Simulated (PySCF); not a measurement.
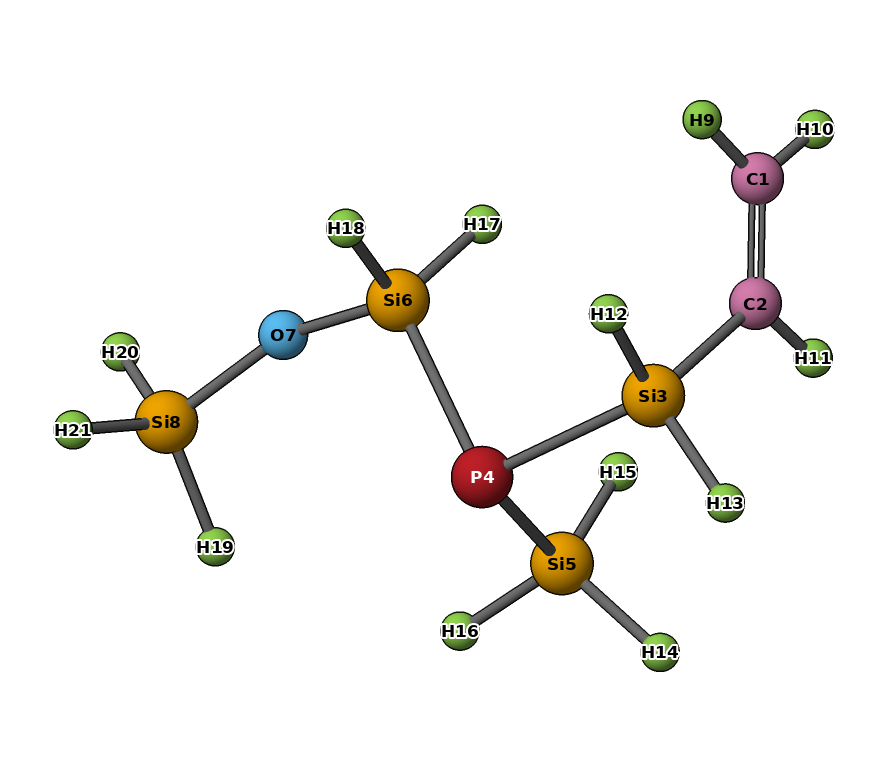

The questions are on isotropic NMR shieldings of the Si atoms. The computed structure is the end point of a GFN2-xTB optimisation. No frequency run is at hand to confirm it as a minimum. Level of theory: GIAO PBE0/pcSseg-1 NMR shielding, non-relativistic, gas phase (PySCF 2.14.0).

**Which Si atom is the most shielded (lowest chemical shift)?**

Si5 (432.1 ppm).

**Which Si atom is the least shielded (highest chemical shift)?**

Si6 (361.6 ppm).

**How wide is the range of Si shifts?**

70.5 ppm.

List the isotropic NMR shieldings of the Si atoms.

| atom | σ (ppm) |
| --- | --- |
| Si3 | 403.4 |
| Si5 | 432.1 |
| Si6 | 361.6 |
| Si8 | 389.6 |

The geometry is semi-empirical. Around P, Si such bond lengths and angles can be off by a tenth of an ångström or more and by several degrees, and values that hang on the shape move with them.

The PBE0/pcSseg-1 NMR shielding run behind this (21 atoms in its input) took 47 s on one thread of Arm Neoverse V2, with a peak memory of 1 GiB. The host was shared, so the time is rough.
